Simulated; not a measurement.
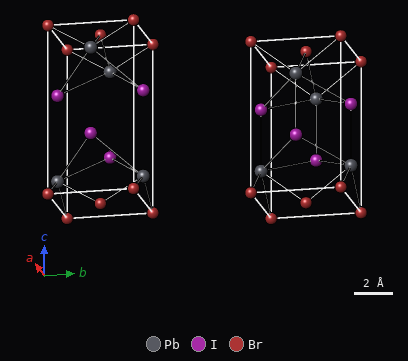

Two geometries of solid PbIBr (built on the SmBrO type) (coarse preliminary run), drawn at one scale. One is the start of a relaxation, the other its converged end. Style: ball-and-stick. Shown: the cell of the calculation, from a free direction.

Theory: DFT PBE, scalar-relativistic, plane waves, PAW. Set-up: plane-wave cutoff 420 eV; k-point mesh 4 × 4 × 2; occupations gaussian; smearing width 0.1 eV; no spin polarisation; cell and atoms relaxed; force threshold 0.04 eV/Å; at most 70 steps.

### Which one is relaxed?

The right one is the relaxed one. Case: SmBrO type (P4/nmm, No. 129). The largest moves relative to the cell, 0.69 Å, are those of Pb atoms. Largest moves by element: Pb 0.69 Å, I 0.17 Å. Br stays in place. Cell: a = b 4.730 → 4.963 Å (+4.9 %), c 9.476 → 8.494 Å (−10.4 %). Volume −1.3 %. Near-neighbour distances that change, for instance: I–Pb 4.820 → 3.457 Å, Br–Pb 2.742 → 3.147 Å, I–Pb 3.838 → 3.698 Å. Bond angles that change, for instance: Br–Pb–Br 119.2° → 104.1°, Pb–Br–Pb 119.2° → 104.1°, Pb–Br–Pb 104.8° → 112.2°. The space group stays P4/nmm (No. 129). After 9 accepted moves (10 points after the start) the energy has fallen by 441 meV per atom. Largest force component: 4.2 eV/Å at the start, 0.032 eV/Å at the end. Pressure: 7.98 GPa at the start and −0.25 GPa at the end. At 1 point the geometry stayed and the basis and grid were re-selected for the new cell (energy shift of less than 0.05 meV per atom at most each time). Cost: 75 s on 1 thread of Arm Neoverse V2 (shared host), peak memory 0.49 GiB.
